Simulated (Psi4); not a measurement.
# Property calculation, with input and output: Si2H6O

- system: Si2H6O, SMILES [SiH3]O[SiH3]
- method: PBE/def2-TZVP, RKS (Psi4 1.11)

The geometry comes from this level: PBE0-D4/def2-TZVP.

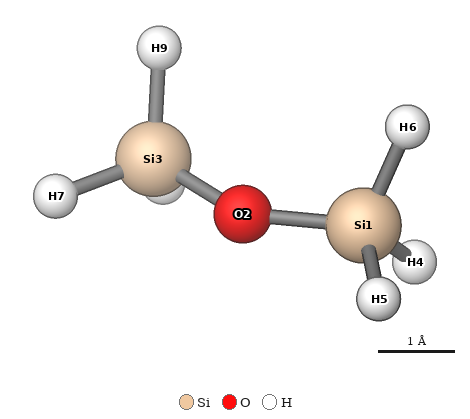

Figure 1. The structure as given in the input (ball-and-stick view, seen at a tilt; atoms are numbered from 1 in the order of the input). Bond lengths as drawn: H–Si 1.48 to 1.49 Å and O–Si 1.63 Å.

The input (h6osi2.py)
```python
import psi4

psi4.set_memory('1600 MB')
psi4.set_num_threads(1)
psi4.set_output_file('run.log', False)

mol = psi4.geometry("""
0 1
Si    -1.34225357     1.98923910    -1.73764097
O      0.80417295     0.17194618    -0.46370100
Si     1.46561489    -1.96306640     1.66626601
H     -3.37745081     0.42817415    -2.88307956
H     -0.11459299     3.53836099    -3.72317621
H     -2.46830357     3.67128433     0.21038321
H      4.20326113    -2.53814785     1.51179980
H     -0.01759335    -4.30026077     1.18822199
H      0.84714532    -0.99752973     4.23092672
units bohr
symmetry c1
""")

psi4.set_options({
    'basis': 'def2-TZVP',
    'puream': True,
    'scf_type': 'df',
    'dft_radial_points': 99,
    'dft_spherical_points': 590,
    'df_basis_scf': 'cc-pvqz-jkfit',
})

energy_value, wavefunction = psi4.energy('pbe', return_wfn=True)
psi4.oeprop(wavefunction, 'DIPOLE', 'QUADRUPOLE', 'MULLIKEN_CHARGES', 'LOWDIN_CHARGES')
print('E =', round(energy_value, 9))
for k, v in sorted(psi4.core.scalar_variables().items()):
    print(f'{k:45s} {v:18.10f}')
```

Hardware: 1 thread of AMD EPYC (Zen 5), 16 GiB of memory available, shared host.

Run as:
```bash
python h6osi2.py
```

What the program printed
```
h
    h
    h

    -----------------------------------------------------------------------

    Memory:     1.5 GiB
    Threads:    1
                ecpint, einsums, f̶o̶r̶t̶e̶, gauxc, gcp, g̶d̶m̶a̶, geometric, g̶p̶u̶_̶d̶f̶c̶c̶,
                i̶n̶t̶e̶g̶r̶a̶t̶o̶r̶x̶x̶, i̶p̶i̶, libefp, m̶d̶i̶, m̶p̶2̶d̶, m̶r̶c̶c̶, ooo,
                o̶p̶e̶n̶f̶e̶r̶m̶i̶o̶n̶p̶s̶i̶4̶, pcmsolver, p̶s̶i̶4̶f̶o̶c̶k̶c̶i̶, p̶s̶i̶x̶a̶s̶,
                p̶y̶e̶i̶n̶s̶u̶m̶s̶, r̶e̶s̶p̶, s̶i̶m̶i̶n̶t̶, s̶n̶s̶m̶p̶2̶,
                v̶2̶r̶d̶m̶_̶c̶a̶s̶s̶c̶f̶

   => Loading Basis Set <=

    Name: DEF2-TZVP
    Role: ORBITAL
    Keyword: BASIS

         ---------------------------------------------------------
                                   SCF
                              RKS Reference
                        1 Threads,   1525 MiB Core
         ---------------------------------------------------------

  ==> Geometry <==

    Molecular point group: c1
    Full point group: C1

    Geometry (in Bohr), charge = 0, multiplicity = 1:

       Center              X                  Y                   Z               Mass
    ------------   -----------------  -----------------  -----------------  -----------------
         SI          -1.539433061689     1.947149263585    -1.623859762252    27.976926534650
         O            0.606993458311     0.129856343585    -0.349919792252    15.994914619570
         SI           1.268435398311    -2.005156236415     1.780047217748    27.976926534650
         H           -3.574630301689     0.386084313585    -2.769298352252     1.007825032230
         H           -0.311772481689     3.496271153585    -3.609395002252     1.007825032230
         H           -2.665483061689     3.629194493585     0.324164417748     1.007825032230
         H            4.006081638311    -2.580237686415     1.625581007748     1.007825032230
         H           -0.214772841689    -4.342350606415     1.302003197748     1.007825032230
         H            0.649965828311    -1.039619566415     4.344707927748     1.007825032230

  Running in c1 symmetry.

  Rotational constants: A =      1.17031  B =      0.09971  C =      0.09820 [cm^-1]
  Rotational constants: A =  35084.94303  B =   2989.26809  C =   2943.99545 [MHz]
  Nuclear repulsion =  159.419028903609188

  Charge       = 0
  Multiplicity = 1
  Electrons    = 42
  Nalpha       = 21
  Nbeta        = 21

  ==> Algorithm <==

  SCF Algorithm Type is DF.
  DIIS enabled.
  MOM disabled.
  Fractional occupation disabled.
  Guess Type is SAD.
  Energy threshold   = 1.00e-06
  Density threshold  = 1.00e-06
  Integral threshold = 1.00e-12

  ==> Primary Basis <==

  Basis Set: DEF2-TZVP
    Blend: DEF2-TZVP
    Number of shells: 61
    Number of basis functions: 141
    Number of Cartesian functions: 156
    Spherical Harmonics?: true
    Max angular momentum: 3

  ==> DFT Potential <==

   => LibXC <=

    Version 7.1.2

   => Composite Functional: PBE <=

    PBE GGA Exchange-Correlation Functional

    Deriv               =              1
    GGA                 =           TRUE
    Meta                =          FALSE

    Exchange Hybrid     =          FALSE
    MP2 Hybrid          =          FALSE

   => Exchange Functionals <=

    1.0000     XC_GGA_X_PBE

   => Correlation Functionals <=

    1.0000     XC_GGA_C_PBE

   => LibXC Density Thresholds  <==

    XC_GGA_C_PBE:  1.00E-12
    XC_GGA_X_PBE:  1.00E-15

   => Molecular Quadrature <=

    Radial Scheme          =       TREUTLER
    Pruning Scheme         =           NONE
    Nuclear Scheme         =       TREUTLER

    Blocking Scheme        =         OCTREE
    BS radius alpha        =              1
    Pruning alpha          =              1
    Radial Points          =             99
    Spherical Points       =            590
    Total Points           =         500078
    Total Blocks           =           3572
    Max Points             =            256
    Max Functions          =            138
    Weights Tolerance      =       1.00E-15

   => Loading Basis Set <=

    Name: CC-PVQZ-JKFIT
    Role: JKFIT
    Keyword: DF_BASIS_SCF

  ==> Integral Setup <==

  DFHelper Memory: AOs need 0.110 GiB; user supplied 0.110 GiB.
  SCF_SUBTYPE=INCORE selected. In-core MEM_DF algorithm will be used.
  Using in-core AOs.

  ==> MemDFJK: Density-Fitted J/K Matrices <==

    J tasked:                   Yes
    K tasked:                    No
    wK tasked:                   No
    Memory [MiB]:               112
    Algorithm:                 Core
    Schwarz Cutoff:           1E-12
    Mask sparsity (%):       3.3399
    Fitting Condition:        1E-10

   => Auxiliary Basis Set <=

  Basis Set: CC-PVQZ-JKFIT
    Blend: CC-PVQZ-JKFIT
    Number of shells: 186
    Number of basis functions: 708
    Number of Cartesian functions: 920
    Spherical Harmonics?: true
    Max angular momentum: 5

  Cached 50.0% of DFT collocation blocks in 0.760 [GiB].

  Minimum eigenvalue in the overlap matrix is 1.7822161573E-03.
  Reciprocal condition number of the overlap matrix is 3.1417607075E-04.
    Using symmetric orthogonalization.

  ==> Pre-Iterations <==

  SCF Guess: Superposition of Atomic Densities via on-the-fly atomic UHF (no occupation information).

   -------------------------
    Irrep   Nso     Nmo
   -------------------------
     A        141     141
   -------------------------
    Total     141     141
   -------------------------

  ==> Iterations <==

                           Total Energy        Delta E     RMS |[F,P]|

   @DF-RKS iter SAD:  -657.04495490168324   -6.57045e+02   0.00000e+00
   @DF-RKS iter   1:  -657.24109475452349   -1.96140e-01   6.35291e-03 DIIS/ADIIS
   @DF-RKS iter   2:  -655.81385647127570    1.42724e+00   1.38028e-02 DIIS/ADIIS
   @DF-RKS iter   3:  -657.51084294436976   -1.69699e+00   1.74932e-03 DIIS/ADIIS
   @DF-RKS iter   4:  -657.53391741300368   -2.30745e-02   5.06631e-04 DIIS/ADIIS
   @DF-RKS iter   5:  -657.53559844884296   -1.68104e-03   1.14236e-04 DIIS/ADIIS
   @DF-RKS iter   6:  -657.53576349933110   -1.65050e-04   2.07201e-05 DIIS
   @DF-RKS iter   7:  -657.53576718987699   -3.69055e-06   4.23097e-06 DIIS
   @DF-RKS iter   8:  -657.53576738069614   -1.90819e-07   7.84130e-07 DIIS
  Energy and wave function converged.

  ==> Post-Iterations <==

   Electrons on quadrature grid:
      Ntotal   =   41.9999999076 ; deviation = -9.243e-08

    Orbital Energies [Eh]
    ---------------------

    Doubly Occupied:

       1A    -65.420379     2A    -65.420376     3A    -18.759684
       4A     -5.065858     5A     -5.065853     6A     -3.477510
       7A     -3.477506     8A     -3.474885     9A     -3.474884
      10A     -3.474839    11A     -3.474837    12A     -0.915858
      13A     -0.542152    14A     -0.457430    15A     -0.389981
      16A     -0.367447    17A     -0.366080    18A     -0.309843
      19A     -0.309373    20A     -0.273536    21A     -0.269095

    Virtual:

      22A     -0.039886    23A      0.013244    24A      0.017987
      25A      0.028342    26A      0.034022    27A      0.038216
      28A      0.040966    29A      0.058794    30A      0.123806
      31A      0.129297    32A      0.145754    33A      0.145998
      34A      0.174890    35A      0.188867    36A      0.201309
      37A      0.207819    38A      0.219034    39A      0.224955
      40A      0.237577    41A      0.295044    42A      0.303893
      43A      0.305934    44A      0.306410    45A      0.350055
      46A      0.367239    47A      0.413675    48A      0.441331
      49A      0.473636    50A      0.492226    51A      0.550791
      52A      0.568283    53A      0.583883    54A      0.611370
      55A      0.636626    56A      0.711380    57A      0.763589
      58A      0.826388    59A      0.834617    60A      0.844313
      61A      0.853033    62A      0.870696    63A      0.887432
      64A      0.909807    65A      0.914847    66A      0.923521
      67A      0.948791    68A      0.979369    69A      0.984970
      70A      0.993901    71A      1.005334    72A      1.033649
      73A      1.056099    74A      1.061736    75A      1.076470
      76A      1.176972    77A      1.205716    78A      1.226396
      79A      1.277673    80A      1.290274    81A      1.296020
      82A      1.304269    83A      1.327415    84A      1.335534
      85A      1.441493    86A      1.506908    87A      1.618106
      88A      1.624842    89A      1.696214    90A      1.764448
      91A      1.779647    92A      1.803664    93A      1.805935
      94A      1.848529    95A      1.912370    96A      1.918360
      97A      1.951254    98A      1.951780    99A      1.984206
     100A      1.987128   101A      2.021523   102A      2.063804
     103A      2.169361   104A      2.186949   105A      2.251233
     106A      2.261327   107A      2.280390   108A      2.313838
     109A      2.365913   110A      2.399764   111A      2.569586
     112A      2.571450   113A      2.703115   114A      2.717772
     115A      2.732898   116A      2.770381   117A      2.783025
     118A      2.797527   119A      3.325192   120A      3.420809
     121A      5.004365   122A      5.011856   123A      5.074156
     124A      5.079912   125A      5.190334   126A      5.194110
     127A      5.262464   128A      6.007431   129A      6.042493
     130A      6.048406   131A      6.050559   132A      6.257081
     133A      6.262691   134A      6.366340   135A      6.505708
     136A      6.554357   137A      6.671967   138A      6.933320
     139A     10.957054   140A     10.994490   141A     43.244843

    Final Occupation by Irrep:
              A
    DOCC [    21 ]
    NA   [    21 ]
    NB   [    21 ]

  @DF-RKS Final Energy:  -657.53576738069614

   => Energetics <=

    Nuclear Repulsion Energy =            159.4190289036091883
    One-Electron Energy =               -1227.1938748676736850
    Two-Electron Energy =                 462.5740228554399778
    DFT Exchange-Correlation Energy =     -52.3349442720716382
    Empirical Dispersion Energy =           0.0000000000000000
    VV10 Nonlocal Energy =                  0.0000000000000000
    Total Energy =                       -657.5357673806961429

Computation Completed

Properties will be evaluated at   0.000000,   0.000000,   0.000000 [a0]

Properties computed using the SCF density matrix

 Multipole Moments:

 ------------------------------------------------------------------------------------
     Multipole            Electronic (a.u.)      Nuclear  (a.u.)        Total (a.u.)
 ------------------------------------------------------------------------------------

 L = 1.  Multiply by 2.5417464519 to convert [e a0] to [Debye]
 Dipole X            :          0.9682944           -1.0486308           -0.0803365
 Dipole Y            :          0.2069240           -0.2239048           -0.0169807
 Dipole Z            :         -0.5585093            0.6050292            0.0465200
 Magnitude           :                                                    0.0943737

 ------------------------------------------------------------------------------------

	total time  =         12 seconds =       0.20 minutes

Properties will be evaluated at   0.000000,   0.000000,   0.000000 [a0]
OEProp: No title given, name of density matrix used for the following properties is 'SCF density'

 Multipole Moments:

 ------------------------------------------------------------------------------------
     Multipole            Electronic (a.u.)      Nuclear  (a.u.)        Total (a.u.)
 ------------------------------------------------------------------------------------

 L = 1.  Multiply by 2.5417464519 to convert [e a0] to [Debye]
 Dipole X            :          0.9682944           -1.0486308           -0.0803365
 Dipole Y            :          0.2069240           -0.2239048           -0.0169807
 Dipole Z            :         -0.5585093            0.6050292            0.0465200
 Magnitude           :                                                    0.0943737

 L = 2.  Multiply by 1.3450342976 to convert [e a0^2] to [Debye ang]
 Quadrupole XX       :       -121.8069903           95.1477405          -26.6592498
 Quadrupole XY       :         98.7830012          -99.1657111           -0.3827099
 Quadrupole XZ       :        -83.7602198           84.1255442            0.3653244
 Quadrupole YY       :       -187.9683531          161.6419563          -26.3263969
 Quadrupole YZ       :        121.0394852         -121.4770298           -0.4375446
 Quadrupole ZZ       :       -152.7596476          126.2724328          -26.4872148
 Traceless XX        :         32.3713400          -32.5396360           -0.1682960
 Traceless YY        :        -33.7900228           33.9545798            0.1645570
 Traceless ZZ        :          1.4186828           -1.4149437            0.0037390

 ------------------------------------------------------------------------------------
  Mulliken Charges: (a.u.)
   Center  Symbol    Alpha    Beta     Spin     Total
       1    SI     6.87634  6.87634  0.00000  0.24731
       2     O     4.14375  4.14375  0.00000 -0.28750
       3    SI     6.87635  6.87635  0.00000  0.24731
       4     H     0.51833  0.51833  0.00000 -0.03666
       5     H     0.51504  0.51504  0.00000 -0.03009
       6     H     0.51841  0.51841  0.00000 -0.03681
       7     H     0.51504  0.51504  0.00000 -0.03009
       8     H     0.51833  0.51833  0.00000 -0.03666
       9     H     0.51841  0.51841  0.00000 -0.03682

   Total alpha = 21.00000, Total beta = 21.00000, Total charge =  0.00000

  Lowdin Charges: (a.u.)
   Center  Symbol    Alpha    Beta     Spin     Total
       1    SI     6.93956  6.93956  0.00000  0.12089
       2     O     3.99293  3.99293  0.00000  0.01413
       3    SI     6.93956  6.93956  0.00000  0.12088
       4     H     0.52182  0.52182  0.00000 -0.04364
       5     H     0.52036  0.52036  0.00000 -0.04072
       6     H     0.52179  0.52179  0.00000 -0.04359
       7     H     0.52036  0.52036  0.00000 -0.04072
       8     H     0.52182  0.52182  0.00000 -0.04364
       9     H     0.52179  0.52179  0.00000 -0.04359

  Total alpha = 21.00000, Total beta = 21.00000, Total charge =  0.00000
```

Standard output
```
E = -657.535767381
CURRENT ENERGY                                   -657.5357673807
CURRENT REFERENCE ENERGY                         -657.5357673807
DD SOLVATION ENERGY                                 0.0000000000
DFT FUNCTIONAL TOTAL ENERGY                      -657.5357673807
DFT TOTAL ENERGY                                 -657.5357673807
DFT VV10 ENERGY                                     0.0000000000
DFT XC ENERGY                                     -52.3349442721
GRID ELECTRONS ALPHA                               20.9999999538
GRID ELECTRONS BETA                                20.9999999538
GRID ELECTRONS TOTAL                               41.9999999076
NUCLEAR REPULSION ENERGY                          159.4190289036
ONE-ELECTRON ENERGY                             -1227.1938748677
PCM POLARIZATION ENERGY                             0.0000000000
PE ENERGY                                           0.0000000000
SCF ITERATION ENERGY                             -657.5357673807
SCF ITERATIONS                                      8.0000000000
SCF TOTAL ENERGY                                 -657.5357673807
TWO-ELECTRON ENERGY                               462.5740228554
XC GRID RADIAL POINTS                              99.0000000000
XC GRID SPHERICAL POINTS                          590.0000000000
XC GRID TOTAL POINTS                           500078.0000000000
```

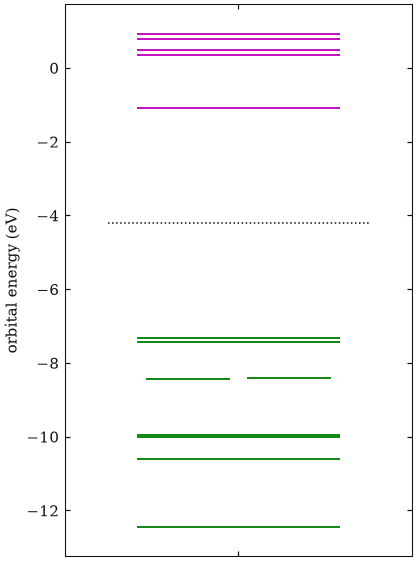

Figure 2. Orbital energies near the frontier; the dotted line parts filled from empty levels, and levels within 0.02 eV of each other stand side by side. Highest filled −7.32 eV, lowest empty −1.09 eV, 6.23 eV apart.

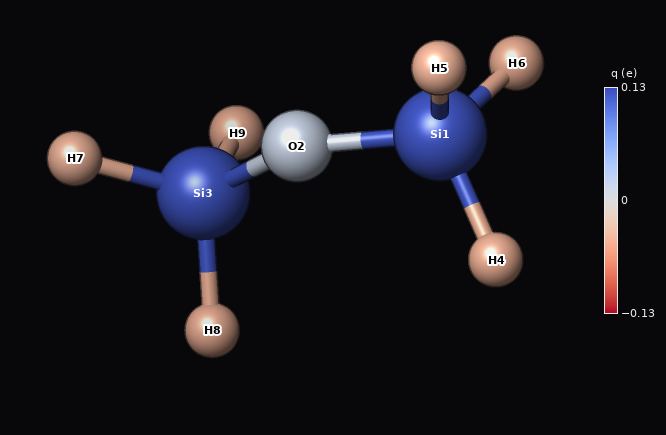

Figure 3. Löwdin charges, as the colour of each atom (ball-and-stick view, seen at a tilt; atoms are numbered from 1 in the order of the input). By element: Si +0.12, O +0.01 and H −0.04 e.

Results in brief

- outcome: converged
- total energy: −657.535767 hartree
- basis functions: 141
- HOMO: −7.32 eV
- LUMO: −1.09 eV
- dipole moment: 0.24 D
- wall time: 13 s
- peak memory: 1.1 GiB
